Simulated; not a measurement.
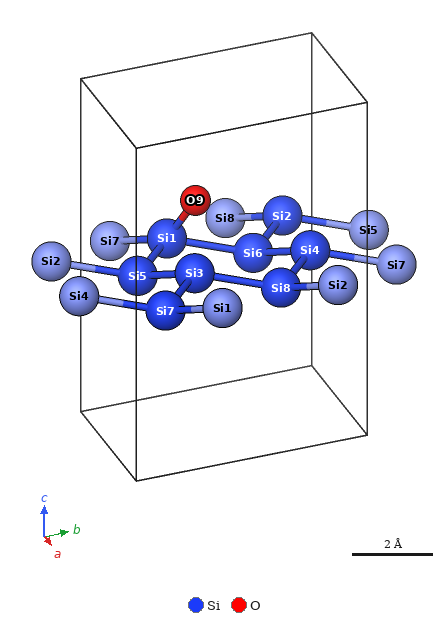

Fig. 1: The input geometry (ball-and-stick view of the cell of the calculation, with the vacuum cut short, seen slightly off an axis; neighbours outside the cell are drawn fainter; atoms are numbered from 1 in the order of the input). An atom can appear more than once, as a periodic image. Near neighbours in the periodic cell (some may lie outside the picture): Si has 1 O at 1.63 Å and 3 Si at 2.27 Å; Si has 3 Si at 2.27 Å; O has 1 Si at 1.63 Å.

Geometry relaxation, with input and output: Si$_{8}$O (part 1 of 3)

System: Si$_{8}$O (slab, 9 atoms in the cell).
Method: DFT PBE+D3(BJ), scalar-relativistic, plane waves, PAW, PAW set soft_1, spin-polarised.

The input holds or restrains some coordinates. Forces given for the steps count only the free coordinates. Figures and captions count atoms from 1; the log counts them from 0 in places.

**Input**
```yaml
crystal:
  lattice:
    - [7.6950509495, 0.0, 0.0]
    - [-3.8475254748, 6.6641096057, 0.0]
    - [0.0, 0.0, 15.9707979143]
  atoms:
    - { symbol: Si, position: [0.1666666667, 0.3333333333, 0.279935789] }
    - { symbol: Si, position: [0.1666666667, 0.8333333333, 0.279935789] }
    - { symbol: Si, position: [0.6666666667, 0.3333333333, 0.279935789] }
    - { symbol: Si, position: [0.6666666667, 0.8333333333, 0.279935789] }
    - { symbol: Si, position: [0.3333333333, 0.1666666667, 0.2504571169] }
    - { symbol: Si, position: [0.3333333333, 0.6666666667, 0.2504571169] }
    - { symbol: Si, position: [0.8333333333, 0.1666666667, 0.2504571169] }
    - { symbol: Si, position: [0.8333333333, 0.6666666667, 0.2504571169] }
    - { symbol: O, position: [0.3333333333, 0.4166666667, 0.3545423119], spin: 2.0 }
basis:
  ecutwfc: 420
kpoints:
  mp_grid: { grid: [6, 6, 1] }
hamiltonian:
  xc: pbe
  pseudopotentials: { kind: paw, paw: { folder: soft_1 } }
  dispersion: d3bj
scf:
  occupations: { method: gaussian, width: 0.1 }
output:
  forces: true
  eigenvalues: true
  populations: true
  write_density: true
  write_potential: true
  elf: true
  volumetric_format: npy
magnetization:
  spin_polarized: true
relax:
  adjacent_minimum: "off"
  f_tol: 0.025
  max_steps: 16
  constraints: [{ sites: [0, 1, 2, 3, 4, 5, 6, 7] }, { sites: [8], fix: xy }]
efield:
  axis: 3
  dipole_correction: true
  ramp_width: 0.04
```

Machine: 1 thread of Arm Neoverse V1, 24 GiB of memory available, shared host.

Command:
```bash
dft run input.yaml --threads 1 --pin off --max-ram 3072MiB --backend cpu --events-out ev --progress --plain --runs-dir out
```

**What the program printed**
```
Engine: dft, aarch64-unknown-linux-gnu
Pseudopotentials: kind: paw
Pseudopotential: Si, paw, valence charge 4, recommended cutoff 420 eV (normal), [file]
Pseudopotential: O, paw, valence charge 6, recommended cutoff 420 eV (normal), [file]
Functional definition: PBE
  parameter kappa = 0.804
  parameter beta = 0.06672455060314922
  exchange = pbe_x(kappa = kappa, mu = beta*pi^2/3)
  correlation = pbe_c(beta = beta)
Crystal: 9 atoms, lattice volume = 818.993 Å³
Basis set: ecut = 420 eV, 15995 PW (Γ), exchange–correlation on 108×108×216 points (8 copies of the dense FFT grid, shifted against one another)
Bands: 29, of which v1, the nominal top of the filled ones, is band 19 counted from 1 (18 counted from 0)
Symmetry: 2 space group operations
k-points: 13 of 36 (time reversal used)
Non-local potential: Si, projectors of the file, l = 0: 2, l = 1: 2, l = 2: 1
Non-local potential: O, projectors of the file, l = 0: 2, l = 1: 2, l = 2: 1
PAW form: soft (Blöchl's): semilocal exchange-correlation on the pseudo side does not see the compensation charge
PAW one-centre angular grid: Si, 110 points (default); XC on 64 Gauss nodes
PAW one-centre angular grid: O, 110 points (default); XC on 64 Gauss nodes
Initial density: superposition of atomic densities (neutral atoms: chi_scale 0, normalization atom)
Starting moments: Σ|m| = 2 μB on 1 of 9 sites
Initial wavefunctions: pseudopotential atomic-orbital guess
Functional: x = pbe(κ = 0.804, μ = 0.2195149727645171), c = pbe(β = 0.06672455060314922)
SCF iter   1: F=—  HF=-5651.114777 eV  |F-HF|=—  |Δ(HF+E_count)|=         —  Δρ=3.46e-2 (↑1.21e-2 ↓3.46e-2)  dr2=1.38e1  dr2_m=2.60e0  M=0.143 μB ∫|m|=0.516 μB  β_m=0.30  ethr=3.10e-3  p=-0.000 e·Å  D=-1.23e-7 V/Å  ΔV_dip=0.00 eV  dr2_dipole=2.40e-1  V_vac-E_F(+/−)=6.44/6.44 eV  ⟨swp⟩=14.5  Hψ=6239  notcnv=0
efield: sawtooth ramp at fractional position 0.7825 (placed from the atoms, in the widest stretch of the axis that holds none; the zero of the levels goes with the place), width 0.0400; the density the first Hamiltonian is built on has a dipole p = -0.000 e·Å; the dipole correction subtracts the counter field D = -1.23e-7 V/Å, which shifts the + side's vacuum level by +0.00 eV against the − side's; the planar-averaged density in the ramp window peaks in size at 1.5e-7 e/Å³
preconditioner: auto → LDOS  [metal: Δε(μ)=0.027 eV  Ē_g=7.783 eV  σ=0.100 eV  W_gap=0.15  n_scr=56 (ndim 8)  ℏωp=7.8 eV  f_vac=0.639  D(μ)=1.63/eV (n_scr^D=2)]
spin=Collinear: LDOS preconditioning applied to the charge; magnetization (m = ρ↑ − ρ↓) channel mixes plain (no charge-response kernel on spin).
SCF iter   2: F=—  HF=-5649.433291 eV  |F-HF|=—  |Δ(HF+E_count)|=    1.68e0  Δρ=2.13e-2 (↑8.99e-3 ↓2.13e-2)  dr2=4.91e0  dr2_m=1.19e0  M=0.174 μB ∫|m|=0.536 μB  β_m=0.30  ethr=3.10e-3  p=-0.084 e·Å  D=-1.86e-2 V/Å  ΔV_dip=0.30 eV  dr2_dipole=8.24e-2  V_vac-E_F(+/−)=6.07/5.77 eV  ⟨swp⟩=3.0  Hψ=1822  notcnv=0  defer=64  κ⁻¹=1.0e0(r=1)
SCF iter   3: F=—  HF=-5648.636386 eV  |F-HF|=—  |Δ(HF+E_count)|=   7.97e-1  Δρ=1.19e-2 (↑1.19e-2 ↓5.40e-3)  dr2=5.36e-1  dr2_m=4.94e-1  M=0.177 μB ∫|m|=0.611 μB  β_m=0.30  ethr=3.10e-3  p=-0.215 e·Å  D=-4.75e-2 V/Å  ΔV_dip=0.76 eV  dr2_dipole=1.49e-2  V_vac-E_F(+/−)=5.50/4.74 eV  ⟨swp⟩=3.8  Hψ=1732  notcnv=0  defer=71  κ⁻¹=8.5e-3(r=2)
SCF iter   4: F=—  HF=-5648.753238 eV  |F-HF|=—  |Δ(HF+E_count)|=   1.17e-1  Δρ=7.64e-3 (↑6.50e-3 ↓7.64e-3)  dr2=1.69e-1  dr2_m=3.42e-1  M=0.148 μB ∫|m|=0.510 μB  β_m=0.30  ethr=1.41e-3  p=-0.178 e·Å  D=-3.94e-2 V/Å  ΔV_dip=0.63 eV  dr2_dipole=1.91e-3  V_vac-E_F(+/−)=5.58/4.95 eV  ⟨swp⟩=3.0  Hψ=1610  notcnv=0  defer=76  κ⁻¹=6.0e-3(r=3)
SCF iter   5: F=—  HF=-5648.823596 eV  |F-HF|=—  |Δ(HF+E_count)|=   7.04e-2  Δρ=5.39e-3 (↑5.01e-3 ↓5.39e-3)  dr2=7.17e-3  dr2_m=2.02e-1  M=0.126 μB ∫|m|=0.459 μB  β_m=0.30  ethr=4.46e-4  p=-0.199 e·Å  D=-4.39e-2 V/Å  ΔV_dip=0.70 eV  dr2_dipole=3.02e-4  V_vac-E_F(+/−)=5.46/4.76 eV  ⟨swp⟩=2.7  Hψ=1159  notcnv=0  defer=76  κ⁻¹=1.4e-4(r=4)
SCF iter   6: F=—  HF=-5648.868376 eV  |F-HF|=—  |Δ(HF+E_count)|=   4.48e-2  Δρ=4.16e-3 (↑4.06e-3 ↓4.16e-3)  dr2=9.30e-4  dr2_m=1.27e-1  M=0.109 μB ∫|m|=0.411 μB  β_m=0.30  ethr=1.89e-5  p=-0.208 e·Å  D=-4.60e-2 V/Å  ΔV_dip=0.73 eV  dr2_dipole=1.48e-8  V_vac-E_F(+/−)=5.46/4.72 eV  ⟨swp⟩=2.0  Hψ=1316  notcnv=0  defer=76  κ⁻¹=3.7e-5(r=5)
SCF iter   7: F=—  HF=-5648.893904 eV  |F-HF|=—  |Δ(HF+E_count)|=   2.55e-2  Δρ=3.40e-3 (↑3.18e-3 ↓3.40e-3)  dr2=7.44e-4  dr2_m=8.13e-2  M=0.095 μB ∫|m|=0.368 μB  β_m=0.30  ethr=2.45e-6  p=-0.208 e·Å  D=-4.59e-2 V/Å  ΔV_dip=0.73 eV  dr2_dipole=8.06e-6  V_vac-E_F(+/−)=5.45/4.72 eV  ⟨swp⟩=2.5  Hψ=1313  notcnv=0  defer=76  κ⁻¹=1.0e-5(r=6)
SCF iter   8: F=—  HF=-5648.909527 eV  |F-HF|=—  |Δ(HF+E_count)|=   1.56e-2  Δρ=2.65e-3 (↑2.64e-3 ↓2.65e-3)  dr2=2.53e-5  dr2_m=5.25e-2  M=0.083 μB ∫|m|=0.331 μB  β_m=0.43  ethr=1.96e-6  p=-0.209 e·Å  D=-4.61e-2 V/Å  ΔV_dip=0.74 eV  dr2_dipole=6.93e-10  V_vac-E_F(+/−)=5.45/4.71 eV  ⟨swp⟩=2.5  Hψ=1287  notcnv=0  defer=76
Mixer restart at iter 8: flushing history
spin-set hold released at iteration 8 (site moments contracting): the magnetisation degrees of freedom join the quasi-Newton model from the next iteration; the mixer history was flushed
SCF iter   9: F=—  HF=-5648.921901 eV  |F-HF|=—  |Δ(HF+E_count)|=   1.24e-2  Δρ=1.90e-3 (↑1.85e-3 ↓1.90e-3)  dr2=5.97e-5  dr2_m=2.63e-2  M=0.070 μB ∫|m|=0.290 μB  β_m=0.65  ethr=4.11e-8  p=-0.209 e·Å  D=-4.61e-2 V/Å  ΔV_dip=0.74 eV  dr2_dipole=7.39e-7  V_vac-E_F(+/−)=5.44/4.71 eV  ⟨swp⟩=30.1  Hψ=12489  notcnv=0
density mixer auto → msr1: a metal under ldos (density of states about μ 0.50 of a free-electron gas's, 56 screened modes)
SCF iter  10: F=—  HF=-5648.937484 eV  |F-HF|=—  |Δ(HF+E_count)|=   1.56e-2  Δρ=2.43e-4 (↑2.43e-4 ↓2.15e-4)  dr2=4.65e-5  dr2_m=3.85e-4  M=0.026 μB ∫|m|=0.156 μB  β_m=0.82  ethr=6.65e-8  p=-0.210 e·Å  D=-4.64e-2 V/Å  ΔV_dip=0.74 eV  dr2_dipole=2.51e-6  V_vac-E_F(+/−)=5.44/4.69 eV  ⟨swp⟩=5.5  Hψ=2534  notcnv=0
SCF iter  11: F=—  HF=-5648.938977 eV  |F-HF|=—  |Δ(HF+E_count)|=   1.49e-3  Δρ=1.29e-4 (↑9.68e-5 ↓1.29e-4)  dr2=1.17e-4  dr2_m=8.08e-5  M=0.013 μB ∫|m|=0.103 μB  β_m=0.90  ethr=6.65e-8  p=-0.209 e·Å  D=-4.61e-2 V/Å  ΔV_dip=0.74 eV  dr2_dipole=7.30e-6  V_vac-E_F(+/−)=5.43/4.70 eV  ⟨swp⟩=4.2  Hψ=2084  notcnv=0
SCF iter  12: F=—  HF=-5648.939204 eV  |F-HF|=—  |Δ(HF+E_count)|=   2.27e-4  Δρ=6.29e-5 (↑6.29e-5 ↓5.68e-5)  dr2=4.40e-5  dr2_m=2.45e-5  M=0.008 μB ∫|m|=0.075 μB  β_m=0.95  ethr=6.65e-8  p=-0.210 e·Å  D=-4.65e-2 V/Å  ΔV_dip=0.74 eV  dr2_dipole=3.46e-6  V_vac-E_F(+/−)=5.43/4.69 eV  ⟨swp⟩=3.4  Hψ=1665  notcnv=0
SCF iter  13: F=—  HF=-5648.939297 eV  |F-HF|=—  |Δ(HF+E_count)|=   9.37e-5  Δρ=4.35e-5 (↑4.35e-5 ↓4.15e-5)  dr2=4.60e-5  dr2_m=1.06e-5  M=0.005 μB ∫|m|=0.055 μB  β_m=0.89  ethr=6.65e-8  p=-0.209 e·Å  D=-4.61e-2 V/Å  ΔV_dip=0.74 eV  dr2_dipole=1.50e-6  V_vac-E_F(+/−)=5.43/4.70 eV  ⟨swp⟩=3.8  Hψ=1545  notcnv=0
SCF iter  14: F=—  HF=-5648.939340 eV  |F-HF|=—  |Δ(HF+E_count)|=   4.32e-5  Δρ=2.80e-5 (↑2.73e-5 ↓2.80e-5)  dr2=3.74e-6  dr2_m=5.38e-6  M=0.003 μB ∫|m|=0.040 μB  β_m=0.95  ethr=4.11e-8  p=-0.210 e·Å  D=-4.63e-2 V/Å  ΔV_dip=0.74 eV  dr2_dipole=9.71e-10  V_vac-E_F(+/−)=5.43/4.69 eV  ⟨swp⟩=18.1  Hψ=8090  notcnv=0
SCF iter  15: F=—  HF=-5648.939384 eV  |F-HF|=—  |Δ(HF+E_count)|=   4.41e-5  Δρ=1.59e-5 (↑1.38e-5 ↓1.59e-5)  dr2=2.96e-6  dr2_m=1.39e-6  M=0.001 μB ∫|m|=0.020 μB  β_m=0.90  ethr=9.84e-9  p=-0.210 e·Å  D=-4.63e-2 V/Å  ΔV_dip=0.74 eV  dr2_dipole=1.23e-9  V_vac-E_F(+/−)=5.43/4.69 eV  ⟨swp⟩=17.1  Hψ=8578  notcnv=0
SCF iter  16: F=—  HF=-5648.939398 eV  |F-HF|=—  |Δ(HF+E_count)|=   1.36e-5  Δρ=7.27e-6 (↑7.27e-6 ↓5.87e-6)  dr2=4.69e-7  dr2_m=2.80e-7  M=0.000 μB ∫|m|=0.008 μB  β_m=0.92  ethr=7.79e-9  p=-0.209 e·Å  D=-4.63e-2 V/Å  ΔV_dip=0.74 eV  dr2_dipole=1.13e-9  V_vac-E_F(+/−)=5.43/4.69 eV  ⟨swp⟩=16.6  Hψ=7489  notcnv=0
SCF iter  17: F=—  HF=-5648.939401 eV  |F-HF|=—  |Δ(HF+E_count)|=   2.62e-6  Δρ=2.21e-6 (↑2.13e-6 ↓2.21e-6)  dr2=1.01e-7  dr2_m=2.65e-8  M=-0.000 μB ∫|m|=0.002 μB  β_m=0.82  ethr=1.23e-9  p=-0.209 e·Å  D=-4.63e-2 V/Å  ΔV_dip=0.74 eV  dr2_dipole=2.16e-9  V_vac-E_F(+/−)=5.43/4.69 eV  ⟨swp⟩=15.3  Hψ=7131  notcnv=0
SCF iter  18: F=-5648.939401 eV  HF=-5648.939401 eV  |F-HF|=4.78e-9  |Δ(HF+E_count)|=   3.07e-7  Δρ=6.80e-7 (↑6.69e-7 ↓6.80e-7)  dr2=5.69e-9  dr2_m=2.88e-9  M=-0.000 μB ∫|m|=0.000 μB  ethr=2.66e-10  p=-0.209 e·Å  D=-4.63e-2 V/Å  ΔV_dip=0.74 eV  dr2_dipole=1.24e-10  V_vac-E_F(+/−)=5.43/4.69 eV  ⟨swp⟩=13.2  Hψ=6197  notcnv=0
WARN: the starting moments were not kept: the SCF closed with an absolute magnetisation of 2.5e-4 μB, where they sum to 2 μB in size (1 site). That is at most 0.1 of that sum. Measured as dr2_m measures the in/out step, that magnetisation stands 2.5e-9 eV from none, at or under the dr2_threshold of 1.6e-5 eV: it is no larger than a step whose dr2_m would equal this threshold. The system may hold no moment; this SCF shows only that its start led to no more than that. To try another start: raise the starting moments (crystal.atoms[].spin, magnetization.per_species, magnetization.initial_magnetization, or on a non-collinear deck that types none of these the spinor_matrix: blocks that start its atoms; where the total moment is fixed, keep their sum and leave initial_magnetization as it is; typed ones take the place of any that the run laid by itself, positive ones on a crystal's lanthanoids without a Hubbard term where scf.initial_density.shell_occupations: [] is typed) or, if the notice of its spin-set hold's release reads "site moments contracting" or "site moments show no strong build", lengthen the hold (scf.mixing.spin_hold: { on: { confirm: 4 } }). Each may lead to a state that holds a moment. A second SCF, from the converged charge density, with the starting moments and any scf.initial_density.shell_occupations laid on it anew, would have followed, and was not run: the deck does not ask for one (magnetization.retry_lost_moments is false, the default). To let it run, set magnetization.retry_lost_moments: true and run the deck again, where that key's refused combinations let it; where memory then withholds it, that run's warning says so.
SCF 1 converged in 18 iterations: F = -5648.939401 eV  dr2 = 5.69e-9
  greatest PAW one-centre occupation: 0.879 electrons in one spin orbital (limit 2), on the O atom at site 8 (counted from 0), in its partial waves of l = 0
relax step   1: F+E_penalty+E_count = -5648.93940097 eV  Δ(F+E_penalty+E_count) = +0.000e0 eV  max|allowed force component| = 3.905e-1 eV/Å  Δτ_max = 0.0000 Å  (18 SCF iters, dr2 threshold 1.56e-5 eV, accepted)
Initial density: handed on by an earlier stage of this run
Starting moments: Σ|m| = 2 μB on 1 of 9 sites; this step starts from the density that it was given
Initial wavefunctions: those handed on with the density
iter 1 solved again at ethr=1.25e-6 eV; its pass at ethr=3.10e-3 eV (dr2=4.73e-4 eV) is discarded
```

Timing: the PBE+D3(BJ) relaxation behind this (9 atoms in its input) took 7.5 min of wall time on one thread of Arm Neoverse V1. The machine was shared with other jobs. The program was a development build.
